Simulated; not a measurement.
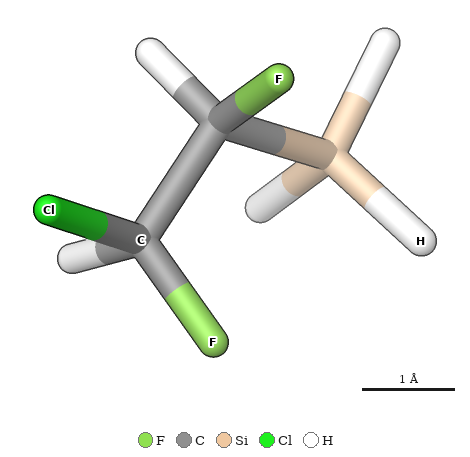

*The input geometry (stick view, seen at a tilt).*

Bond lengths as drawn: C–C 1.58 Å, C–Cl 1.86 Å, C–F 1.38 to 1.40 Å, C–H 1.11 Å, C–Si 1.91 Å and H–Si 1.43 Å.

Run report: C2H5ClF2Si, molecular dynamics (part 1 of 2)

The run: molecular dynamics of C2H5ClF2Si, SMILES FC([SiH3])C(F)Cl. Method and program: RKS BHLYP/STO-3G.

It belongs to a series of runs on one base structure; here: dynamics from the start.

**The program's output**
```
Engine: dft, x86_64-unknown-linux-gnu
Functional definition: BHLYP
  parameter a = 0.5
  exchange = (1 - a)*b88_x + a*exact_x
  correlation = lyp_c
these checks for a lower state are left out or cut short: stability, starts, cluster_reference, orbital_swaps, neighbouring_geometries, increment
617 factors; integrals over basis functions are off by at most 1.2e-5 eV
mean field evaluation 1: about -27651.0943 eV, gradient 3.3e1 eV
mean field evaluation 2: about -27652.5411 eV, gradient 3.0e1 eV
mean field evaluation 4: about -27655.1807 eV, gradient 4.4e-1 eV
mean field evaluation 8: about -27655.2523 eV, gradient 1.3e-2 eV
mean field -27655.25227825 eV, -1016.3117758223 hartree, gradient 7.6e-6 eV, S^2 0.000000; 0 other end points of the search recorded, 0 dependent functions left out
the calculation of the forces begins
reference -27655.25240661 eV, -1016.3117805396 hartree; 33, 33 occupied and 10, 10 virtual orbitals, 617 factors
md step     0: t =     0.00 fs  T =   181.8 K  F+E_penalty+E_count = -27655.25227825 eV  E_kin = 0.258520 eV  (12 SCF iters)
these checks for a lower state are left out or cut short: stability, starts, cluster_reference, orbital_swaps, neighbouring_geometries, increment
617 factors; integrals over basis functions are off by at most 1.1e-5 eV
mean field evaluation 16: about -27655.2491 eV, gradient 3.2e-1 eV
mean field -27655.24957593 eV, -1016.3116765139 hartree, gradient 2.3e-6 eV, S^2 0.000000; 0 other end points of the search recorded, 0 dependent functions left out
the calculation of the forces begins
reference -27655.24970446 eV, -1016.3116812375 hartree; 33, 33 occupied and 10, 10 virtual orbitals, 617 factors
md step     1: t =     0.50 fs  T =   169.8 K  F+E_penalty+E_count = -27655.24957593 eV  E_kin = 0.241444 eV  (12 SCF iters)
[... from here on the SCF iterations and repeated set-up lines of each step are left out, up to the last step ...]
md step     2: t =     1.00 fs  T =   168.4 K  F+E_penalty+E_count = -27655.24190253 eV  E_kin = 0.239437 eV  (12 SCF iters)
md step     3: t =     1.50 fs  T =   154.7 K  F+E_penalty+E_count = -27655.23086974 eV  E_kin = 0.219957 eV  (12 SCF iters)
md step     4: t =     2.00 fs  T =   150.7 K  F+E_penalty+E_count = -27655.21916599 eV  E_kin = 0.214262 eV  (12 SCF iters)
md step     5: t =     2.50 fs  T =   145.4 K  F+E_penalty+E_count = -27655.20902815 eV  E_kin = 0.206743 eV  (12 SCF iters)
md step     6: t =     3.00 fs  T =   137.8 K  F+E_penalty+E_count = -27655.20150667 eV  E_kin = 0.195869 eV  (12 SCF iters)
md step     7: t =     3.50 fs  T =   142.9 K  F+E_penalty+E_count = -27655.19622611 eV  E_kin = 0.203139 eV  (13 SCF iters)
md step     8: t =     4.00 fs  T =   141.7 K  F+E_penalty+E_count = -27655.19325055 eV  E_kin = 0.201472 eV  (13 SCF iters)
md step     9: t =     4.50 fs  T =   142.0 K  F+E_penalty+E_count = -27655.19094131 eV  E_kin = 0.201900 eV  (13 SCF iters)
md step    10: t =     5.00 fs  T =   146.9 K  F+E_penalty+E_count = -27655.18721754 eV  E_kin = 0.208926 eV  (13 SCF iters)
md step    11: t =     5.50 fs  T =   149.4 K  F+E_penalty+E_count = -27655.18076092 eV  E_kin = 0.212453 eV  (13 SCF iters)
md step    12: t =     6.00 fs  T =   147.1 K  F+E_penalty+E_count = -27655.17118736 eV  E_kin = 0.209147 eV  (13 SCF iters)
md step    13: t =     6.50 fs  T =   142.7 K  F+E_penalty+E_count = -27655.16074304 eV  E_kin = 0.202862 eV  (13 SCF iters)
md step    14: t =     7.00 fs  T =   131.3 K  F+E_penalty+E_count = -27655.15185857 eV  E_kin = 0.186727 eV  (13 SCF iters)
md step    15: t =     7.50 fs  T =   122.0 K  F+E_penalty+E_count = -27655.14594156 eV  E_kin = 0.173425 eV  (13 SCF iters)
md step    16: t =     8.00 fs  T =   125.6 K  F+E_penalty+E_count = -27655.14270622 eV  E_kin = 0.178518 eV  (12 SCF iters)
md step    17: t =     8.50 fs  T =   138.7 K  F+E_penalty+E_count = -27655.14128868 eV  E_kin = 0.197247 eV  (13 SCF iters)
md step    18: t =     9.00 fs  T =   145.1 K  F+E_penalty+E_count = -27655.14065791 eV  E_kin = 0.206329 eV  (13 SCF iters)
md step    19: t =     9.50 fs  T =   158.0 K  F+E_penalty+E_count = -27655.14067177 eV  E_kin = 0.224591 eV  (13 SCF iters)
md step    20: t =    10.00 fs  T =   161.2 K  F+E_penalty+E_count = -27655.14105429 eV  E_kin = 0.229140 eV  (14 SCF iters)
md step    21: t =    10.50 fs  T =   165.0 K  F+E_penalty+E_count = -27655.14075882 eV  E_kin = 0.234646 eV  (14 SCF iters)
md step    22: t =    11.00 fs  T =   165.5 K  F+E_penalty+E_count = -27655.13962243 eV  E_kin = 0.235252 eV  (13 SCF iters)
md step    23: t =    11.50 fs  T =   161.6 K  F+E_penalty+E_count = -27655.13740935 eV  E_kin = 0.229733 eV  (14 SCF iters)
md step    24: t =    12.00 fs  T =   151.2 K  F+E_penalty+E_count = -27655.13352339 eV  E_kin = 0.215041 eV  (14 SCF iters)
md step    25: t =    12.50 fs  T =   150.8 K  F+E_penalty+E_count = -27655.12832609 eV  E_kin = 0.214408 eV  (14 SCF iters)
md step    26: t =    13.00 fs  T =   145.9 K  F+E_penalty+E_count = -27655.12297024 eV  E_kin = 0.207421 eV  (13 SCF iters)
md step    27: t =    13.50 fs  T =   142.7 K  F+E_penalty+E_count = -27655.11826543 eV  E_kin = 0.202889 eV  (14 SCF iters)
md step    28: t =    14.00 fs  T =   133.5 K  F+E_penalty+E_count = -27655.11441240 eV  E_kin = 0.189785 eV  (14 SCF iters)
md step    29: t =    14.50 fs  T =   136.8 K  F+E_penalty+E_count = -27655.11123398 eV  E_kin = 0.194566 eV  (14 SCF iters)
md step    30: t =    15.00 fs  T =   134.1 K  F+E_penalty+E_count = -27655.10804867 eV  E_kin = 0.190734 eV  (14 SCF iters)
md step    31: t =    15.50 fs  T =   136.5 K  F+E_penalty+E_count = -27655.10389430 eV  E_kin = 0.194150 eV  (14 SCF iters)
md step    32: t =    16.00 fs  T =   132.3 K  F+E_penalty+E_count = -27655.09918840 eV  E_kin = 0.188068 eV  (13 SCF iters)
md step    33: t =    16.50 fs  T =   122.6 K  F+E_penalty+E_count = -27655.09608373 eV  E_kin = 0.174372 eV  (13 SCF iters)
md step    34: t =    17.00 fs  T =   127.7 K  F+E_penalty+E_count = -27655.09456494 eV  E_kin = 0.181543 eV  (12 SCF iters)
md step    35: t =    17.50 fs  T =   132.1 K  F+E_penalty+E_count = -27655.09433007 eV  E_kin = 0.187800 eV  (13 SCF iters)
md step    36: t =    18.00 fs  T =   124.5 K  F+E_penalty+E_count = -27655.09632229 eV  E_kin = 0.177075 eV  (13 SCF iters)
md step    37: t =    18.50 fs  T =   117.7 K  F+E_penalty+E_count = -27655.09973444 eV  E_kin = 0.167376 eV  (13 SCF iters)
md step    38: t =    19.00 fs  T =   118.7 K  F+E_penalty+E_count = -27655.10290921 eV  E_kin = 0.168813 eV  (13 SCF iters)
md step    39: t =    19.50 fs  T =   118.4 K  F+E_penalty+E_count = -27655.10435097 eV  E_kin = 0.168352 eV  (13 SCF iters)
md step    40: t =    20.00 fs  T =   115.4 K  F+E_penalty+E_count = -27655.10403995 eV  E_kin = 0.164048 eV  (13 SCF iters)
md step    41: t =    20.50 fs  T =   105.1 K  F+E_penalty+E_count = -27655.10271488 eV  E_kin = 0.149442 eV  (13 SCF iters)
md step    42: t =    21.00 fs  T =   107.8 K  F+E_penalty+E_count = -27655.10129331 eV  E_kin = 0.153275 eV  (13 SCF iters)
md step    43: t =    21.50 fs  T =   111.0 K  F+E_penalty+E_count = -27655.10053087 eV  E_kin = 0.157775 eV  (13 SCF iters)
md step    44: t =    22.00 fs  T =   121.8 K  F+E_penalty+E_count = -27655.10109326 eV  E_kin = 0.173171 eV  (13 SCF iters)
md step    45: t =    22.50 fs  T =   130.5 K  F+E_penalty+E_count = -27655.10296077 eV  E_kin = 0.185558 eV  (13 SCF iters)
md step    46: t =    23.00 fs  T =   129.7 K  F+E_penalty+E_count = -27655.10579122 eV  E_kin = 0.184476 eV  (13 SCF iters)
md step    47: t =    23.50 fs  T =   129.0 K  F+E_penalty+E_count = -27655.10916844 eV  E_kin = 0.183478 eV  (13 SCF iters)
md step    48: t =    24.00 fs  T =   129.2 K  F+E_penalty+E_count = -27655.11157523 eV  E_kin = 0.183673 eV  (13 SCF iters)
md step    49: t =    24.50 fs  T =   131.0 K  F+E_penalty+E_count = -27655.11219414 eV  E_kin = 0.186241 eV  (13 SCF iters)
md step    50: t =    25.00 fs  T =   127.9 K  F+E_penalty+E_count = -27655.11157237 eV  E_kin = 0.181902 eV  (13 SCF iters)
md step    51: t =    25.50 fs  T =   134.3 K  F+E_penalty+E_count = -27655.10851127 eV  E_kin = 0.190919 eV  (13 SCF iters)
md step    52: t =    26.00 fs  T =   130.5 K  F+E_penalty+E_count = -27655.10224501 eV  E_kin = 0.185497 eV  (13 SCF iters)
md step    53: t =    26.50 fs  T =   124.7 K  F+E_penalty+E_count = -27655.09520953 eV  E_kin = 0.177251 eV  (13 SCF iters)
md step    54: t =    27.00 fs  T =   122.2 K  F+E_penalty+E_count = -27655.08969916 eV  E_kin = 0.173704 eV  (13 SCF iters)
md step    55: t =    27.50 fs  T =   122.1 K  F+E_penalty+E_count = -27655.08632875 eV  E_kin = 0.173568 eV  (13 SCF iters)
md step    56: t =    28.00 fs  T =   130.1 K  F+E_penalty+E_count = -27655.08575179 eV  E_kin = 0.185045 eV  (13 SCF iters)
md step    57: t =    28.50 fs  T =   128.1 K  F+E_penalty+E_count = -27655.08707437 eV  E_kin = 0.182169 eV  (12 SCF iters)
md step    58: t =    29.00 fs  T =   138.1 K  F+E_penalty+E_count = -27655.08857909 eV  E_kin = 0.196295 eV  (12 SCF iters)
md step    59: t =    29.50 fs  T =   137.4 K  F+E_penalty+E_count = -27655.08784819 eV  E_kin = 0.195345 eV  (12 SCF iters)
md step    60: t =    30.00 fs  T =   140.5 K  F+E_penalty+E_count = -27655.08511851 eV  E_kin = 0.199801 eV  (12 SCF iters)
md step    61: t =    30.50 fs  T =   139.4 K  F+E_penalty+E_count = -27655.08083522 eV  E_kin = 0.198148 eV  (12 SCF iters)
md step    62: t =    31.00 fs  T =   145.0 K  F+E_penalty+E_count = -27655.07548717 eV  E_kin = 0.206215 eV  (13 SCF iters)
md step    63: t =    31.50 fs  T =   148.1 K  F+E_penalty+E_count = -27655.07070306 eV  E_kin = 0.210645 eV  (12 SCF iters)
md step    64: t =    32.00 fs  T =   141.4 K  F+E_penalty+E_count = -27655.06888680 eV  E_kin = 0.201117 eV  (13 SCF iters)
md step    65: t =    32.50 fs  T =   141.0 K  F+E_penalty+E_count = -27655.07172884 eV  E_kin = 0.200454 eV  (13 SCF iters)
md step    66: t =    33.00 fs  T =   134.4 K  F+E_penalty+E_count = -27655.07951995 eV  E_kin = 0.191078 eV  (13 SCF iters)
md step    67: t =    33.50 fs  T =   143.9 K  F+E_penalty+E_count = -27655.09043754 eV  E_kin = 0.204656 eV  (13 SCF iters)
md step    68: t =    34.00 fs  T =   161.3 K  F+E_penalty+E_count = -27655.10266231 eV  E_kin = 0.229353 eV  (13 SCF iters)
md step    69: t =    34.50 fs  T =   164.8 K  F+E_penalty+E_count = -27655.11459847 eV  E_kin = 0.234331 eV  (13 SCF iters)
md step    70: t =    35.00 fs  T =   167.2 K  F+E_penalty+E_count = -27655.12327126 eV  E_kin = 0.237698 eV  (13 SCF iters)
md step    71: t =    35.50 fs  T =   175.2 K  F+E_penalty+E_count = -27655.12685538 eV  E_kin = 0.249131 eV  (13 SCF iters)
md step    72: t =    36.00 fs  T =   171.1 K  F+E_penalty+E_count = -27655.12590594 eV  E_kin = 0.243245 eV  (13 SCF iters)
md step    73: t =    36.50 fs  T =   170.8 K  F+E_penalty+E_count = -27655.12220540 eV  E_kin = 0.242844 eV  (13 SCF iters)
md step    74: t =    37.00 fs  T =   169.7 K  F+E_penalty+E_count = -27655.11893492 eV  E_kin = 0.241297 eV  (13 SCF iters)
md step    75: t =    37.50 fs  T =   172.1 K  F+E_penalty+E_count = -27655.11895334 eV  E_kin = 0.244708 eV  (12 SCF iters)
md step    76: t =    38.00 fs  T =   169.0 K  F+E_penalty+E_count = -27655.12144891 eV  E_kin = 0.240286 eV  (13 SCF iters)
md step    77: t =    38.50 fs  T =   179.0 K  F+E_penalty+E_count = -27655.12429961 eV  E_kin = 0.254509 eV  (20 SCF iters)
md step    78: t =    39.00 fs  T =   183.0 K  F+E_penalty+E_count = -27655.12553505 eV  E_kin = 0.260269 eV  (20 SCF iters)
md step    79: t =    39.50 fs  T =   176.4 K  F+E_penalty+E_count = -27655.12364627 eV  E_kin = 0.250799 eV  (20 SCF iters)
md step    80: t =    40.00 fs  T =   165.7 K  F+E_penalty+E_count = -27655.11840221 eV  E_kin = 0.235639 eV  (20 SCF iters)
md step    81: t =    40.50 fs  T =   155.2 K  F+E_penalty+E_count = -27655.11196998 eV  E_kin = 0.220659 eV  (13 SCF iters)
md step    82: t =    41.00 fs  T =   154.8 K  F+E_penalty+E_count = -27655.10501136 eV  E_kin = 0.220033 eV  (13 SCF iters)
md step    83: t =    41.50 fs  T =   141.1 K  F+E_penalty+E_count = -27655.09762684 eV  E_kin = 0.200618 eV  (13 SCF iters)
md step    84: t =    42.00 fs  T =   130.7 K  F+E_penalty+E_count = -27655.09240825 eV  E_kin = 0.185783 eV  (13 SCF iters)
md step    85: t =    42.50 fs  T =   131.0 K  F+E_penalty+E_count = -27655.09102251 eV  E_kin = 0.186226 eV  (13 SCF iters)
md step    86: t =    43.00 fs  T =   137.1 K  F+E_penalty+E_count = -27655.09415613 eV  E_kin = 0.195005 eV  (13 SCF iters)
md step    87: t =    43.50 fs  T =   141.2 K  F+E_penalty+E_count = -27655.10216019 eV  E_kin = 0.200772 eV  (13 SCF iters)
md step    88: t =    44.00 fs  T =   144.1 K  F+E_penalty+E_count = -27655.11309343 eV  E_kin = 0.204829 eV  (13 SCF iters)
md step    89: t =    44.50 fs  T =   152.8 K  F+E_penalty+E_count = -27655.12526353 eV  E_kin = 0.217214 eV  (13 SCF iters)
md step    90: t =    45.00 fs  T =   161.0 K  F+E_penalty+E_count = -27655.13661945 eV  E_kin = 0.228977 eV  (13 SCF iters)
md step    91: t =    45.50 fs  T =   180.3 K  F+E_penalty+E_count = -27655.14504368 eV  E_kin = 0.256335 eV  (13 SCF iters)
md step    92: t =    46.00 fs  T =   195.2 K  F+E_penalty+E_count = -27655.15049329 eV  E_kin = 0.277603 eV  (13 SCF iters)
md step    93: t =    46.50 fs  T =   198.1 K  F+E_penalty+E_count = -27655.15404256 eV  E_kin = 0.281683 eV  (19 SCF iters)
md step    94: t =    47.00 fs  T =   199.8 K  F+E_penalty+E_count = -27655.15609979 eV  E_kin = 0.284049 eV  (19 SCF iters)
md step    95: t =    47.50 fs  T =   210.9 K  F+E_penalty+E_count = -27655.15585875 eV  E_kin = 0.299810 eV  (19 SCF iters)
md step    96: t =    48.00 fs  T =   196.1 K  F+E_penalty+E_count = -27655.15417958 eV  E_kin = 0.278809 eV  (13 SCF iters)
md step    97: t =    48.50 fs  T =   205.8 K  F+E_penalty+E_count = -27655.15118857 eV  E_kin = 0.292653 eV  (13 SCF iters)
md step    98: t =    49.00 fs  T =   195.4 K  F+E_penalty+E_count = -27655.14717858 eV  E_kin = 0.277770 eV  (13 SCF iters)
md step    99: t =    49.50 fs  T =   198.3 K  F+E_penalty+E_count = -27655.14104552 eV  E_kin = 0.281977 eV  (13 SCF iters)
md step   100: t =    50.00 fs  T =   183.5 K  F+E_penalty+E_count = -27655.13147553 eV  E_kin = 0.260912 eV  (13 SCF iters)
md step   101: t =    50.50 fs  T =   182.9 K  F+E_penalty+E_count = -27655.11996598 eV  E_kin = 0.260005 eV  (13 SCF iters)
md step   102: t =    51.00 fs  T =   181.4 K  F+E_penalty+E_count = -27655.10869716 eV  E_kin = 0.257878 eV  (13 SCF iters)
md step   103: t =    51.50 fs  T =   182.0 K  F+E_penalty+E_count = -27655.09970083 eV  E_kin = 0.258729 eV  (13 SCF iters)
md step   104: t =    52.00 fs  T =   164.4 K  F+E_penalty+E_count = -27655.09281221 eV  E_kin = 0.233806 eV  (13 SCF iters)
md step   105: t =    52.50 fs  T =   158.4 K  F+E_penalty+E_count = -27655.08759861 eV  E_kin = 0.225166 eV  (13 SCF iters)
md step   106: t =    53.00 fs  T =   149.7 K  F+E_penalty+E_count = -27655.08199683 eV  E_kin = 0.212789 eV  (13 SCF iters)
md step   107: t =    53.50 fs  T =   150.9 K  F+E_penalty+E_count = -27655.07562648 eV  E_kin = 0.214602 eV  (13 SCF iters)
md step   108: t =    54.00 fs  T =   130.1 K  F+E_penalty+E_count = -27655.06844487 eV  E_kin = 0.184936 eV  (13 SCF iters)
md step   109: t =    54.50 fs  T =   118.4 K  F+E_penalty+E_count = -27655.06066703 eV  E_kin = 0.168318 eV  (13 SCF iters)
md step   110: t =    55.00 fs  T =   119.0 K  F+E_penalty+E_count = -27655.05419062 eV  E_kin = 0.169161 eV  (13 SCF iters)
md step   111: t =    55.50 fs  T =   113.8 K  F+E_penalty+E_count = -27655.04954267 eV  E_kin = 0.161862 eV  (13 SCF iters)
md step   112: t =    56.00 fs  T =   121.2 K  F+E_penalty+E_count = -27655.04666211 eV  E_kin = 0.172264 eV  (13 SCF iters)
md step   113: t =    56.50 fs  T =   121.7 K  F+E_penalty+E_count = -27655.04657063 eV  E_kin = 0.172997 eV  (13 SCF iters)
md step   114: t =    57.00 fs  T =   120.2 K  F+E_penalty+E_count = -27655.04990665 eV  E_kin = 0.170861 eV  (13 SCF iters)
md step   115: t =    57.50 fs  T =   130.8 K  F+E_penalty+E_count = -27655.05602793 eV  E_kin = 0.185925 eV  (13 SCF iters)
md step   116: t =    58.00 fs  T =   145.1 K  F+E_penalty+E_count = -27655.06252395 eV  E_kin = 0.206316 eV  (13 SCF iters)
md step   117: t =    58.50 fs  T =   145.6 K  F+E_penalty+E_count = -27655.06555963 eV  E_kin = 0.207032 eV  (13 SCF iters)
md step   118: t =    59.00 fs  T =   137.3 K  F+E_penalty+E_count = -27655.06381589 eV  E_kin = 0.195177 eV  (13 SCF iters)
md step   119: t =    59.50 fs  T =   133.3 K  F+E_penalty+E_count = -27655.05863427 eV  E_kin = 0.189602 eV  (13 SCF iters)
md step   120: t =    60.00 fs  T =   129.8 K  F+E_penalty+E_count = -27655.05145593 eV  E_kin = 0.184527 eV  (13 SCF iters)
md step   121: t =    60.50 fs  T =   124.9 K  F+E_penalty+E_count = -27655.04415121 eV  E_kin = 0.177556 eV  (13 SCF iters)
md step   122: t =    61.00 fs  T =   122.0 K  F+E_penalty+E_count = -27655.03926118 eV  E_kin = 0.173439 eV  (13 SCF iters)
md step   123: t =    61.50 fs  T =   119.8 K  F+E_penalty+E_count = -27655.03743067 eV  E_kin = 0.170375 eV  (13 SCF iters)
md step   124: t =    62.00 fs  T =   116.6 K  F+E_penalty+E_count = -27655.03845757 eV  E_kin = 0.165825 eV  (13 SCF iters)
md step   125: t =    62.50 fs  T =   125.5 K  F+E_penalty+E_count = -27655.04203939 eV  E_kin = 0.178440 eV  (13 SCF iters)
md step   126: t =    63.00 fs  T =   132.6 K  F+E_penalty+E_count = -27655.04698472 eV  E_kin = 0.188578 eV  (13 SCF iters)
md step   127: t =    63.50 fs  T =   135.6 K  F+E_penalty+E_count = -27655.05181150 eV  E_kin = 0.192785 eV  (13 SCF iters)
md step   128: t =    64.00 fs  T =   136.4 K  F+E_penalty+E_count = -27655.05315012 eV  E_kin = 0.193979 eV  (13 SCF iters)
md step   129: t =    64.50 fs  T =   131.1 K  F+E_penalty+E_count = -27655.04947741 eV  E_kin = 0.186430 eV  (13 SCF iters)
md step   130: t =    65.00 fs  T =   130.0 K  F+E_penalty+E_count = -27655.04253532 eV  E_kin = 0.184870 eV  (13 SCF iters)
md step   131: t =    65.50 fs  T =   137.1 K  F+E_penalty+E_count = -27655.03463365 eV  E_kin = 0.195001 eV  (13 SCF iters)
md step   132: t =    66.00 fs  T =   133.8 K  F+E_penalty+E_count = -27655.02683294 eV  E_kin = 0.190234 eV  (13 SCF iters)
md step   133: t =    66.50 fs  T =   124.0 K  F+E_penalty+E_count = -27655.02022740 eV  E_kin = 0.176340 eV  (13 SCF iters)
md step   134: t =    67.00 fs  T =   122.4 K  F+E_penalty+E_count = -27655.01707649 eV  E_kin = 0.174030 eV  (13 SCF iters)
md step   135: t =    67.50 fs  T =   125.4 K  F+E_penalty+E_count = -27655.01714784 eV  E_kin = 0.178360 eV  (13 SCF iters)
md step   136: t =    68.00 fs  T =   126.1 K  F+E_penalty+E_count = -27655.01830572 eV  E_kin = 0.179310 eV  (13 SCF iters)
md step   137: t =    68.50 fs  T =   129.7 K  F+E_penalty+E_count = -27655.01948432 eV  E_kin = 0.184403 eV  (13 SCF iters)
md step   138: t =    69.00 fs  T =   135.9 K  F+E_penalty+E_count = -27655.02133282 eV  E_kin = 0.193296 eV  (13 SCF iters)
md step   139: t =    69.50 fs  T =   151.2 K  F+E_penalty+E_count = -27655.02396894 eV  E_kin = 0.214953 eV  (13 SCF iters)
md step   140: t =    70.00 fs  T =   158.2 K  F+E_penalty+E_count = -27655.02614356 eV  E_kin = 0.224873 eV  (13 SCF iters)
md step   141: t =    70.50 fs  T =   161.0 K  F+E_penalty+E_count = -27655.02689103 eV  E_kin = 0.228894 eV  (13 SCF iters)
md step   142: t =    71.00 fs  T =   166.7 K  F+E_penalty+E_count = -27655.02731901 eV  E_kin = 0.237077 eV  (12 SCF iters)
md step   143: t =    71.50 fs  T =   173.4 K  F+E_penalty+E_count = -27655.02826710 eV  E_kin = 0.246552 eV  (13 SCF iters)
md step   144: t =    72.00 fs  T =   183.8 K  F+E_penalty+E_count = -27655.02960398 eV  E_kin = 0.261374 eV  (19 SCF iters)
md step   145: t =    72.50 fs  T =   178.1 K  F+E_penalty+E_count = -27655.03141880 eV  E_kin = 0.253218 eV  (19 SCF iters)
md step   146: t =    73.00 fs  T =   167.8 K  F+E_penalty+E_count = -27655.03385998 eV  E_kin = 0.238635 eV  (19 SCF iters)
md step   147: t =    73.50 fs  T =   175.6 K  F+E_penalty+E_count = -27655.03743757 eV  E_kin = 0.249732 eV  (20 SCF iters)
md step   148: t =    74.00 fs  T =   176.6 K  F+E_penalty+E_count = -27655.04236199 eV  E_kin = 0.251096 eV  (20 SCF iters)
md step   149: t =    74.50 fs  T =   173.3 K  F+E_penalty+E_count = -27655.04813082 eV  E_kin = 0.246373 eV  (20 SCF iters)
md step   150: t =    75.00 fs  T =   179.1 K  F+E_penalty+E_count = -27655.05450745 eV  E_kin = 0.254698 eV  (20 SCF iters)
md step   151: t =    75.50 fs  T =   179.8 K  F+E_penalty+E_count = -27655.05967812 eV  E_kin = 0.255635 eV  (20 SCF iters)
md step   152: t =    76.00 fs  T =   182.7 K  F+E_penalty+E_count = -27655.06038490 eV  E_kin = 0.259819 eV  (20 SCF iters)
md step   153: t =    76.50 fs  T =   167.6 K  F+E_penalty+E_count = -27655.05536495 eV  E_kin = 0.238340 eV  (20 SCF iters)
md step   154: t =    77.00 fs  T =   165.7 K  F+E_penalty+E_count = -27655.04649536 eV  E_kin = 0.235623 eV  (20 SCF iters)
md step   155: t =    77.50 fs  T =   159.8 K  F+E_penalty+E_count = -27655.03732349 eV  E_kin = 0.227163 eV  (20 SCF iters)
md step   156: t =    78.00 fs  T =   141.9 K  F+E_penalty+E_count = -27655.03035227 eV  E_kin = 0.201827 eV  (13 SCF iters)
md step   157: t =    78.50 fs  T =   128.8 K  F+E_penalty+E_count = -27655.02910466 eV  E_kin = 0.183158 eV  (13 SCF iters)
md step   158: t =    79.00 fs  T =   124.6 K  F+E_penalty+E_count = -27655.03405172 eV  E_kin = 0.177142 eV  (12 SCF iters)
```

The BHLYP/STO-3G dynamics run behind this (11 atoms in its input) took 7.3 min on one thread of Intel Xeon Platinum 8488C (Sapphire Rapids), with a peak memory of 0.12 GiB. Launch command: `dft run input.yaml --threads 1 --pin off --max-ram 2048MiB --backend cpu --events-out ev --progress --plain --runs-dir out`. The host was shared with other jobs. The program was a development build.
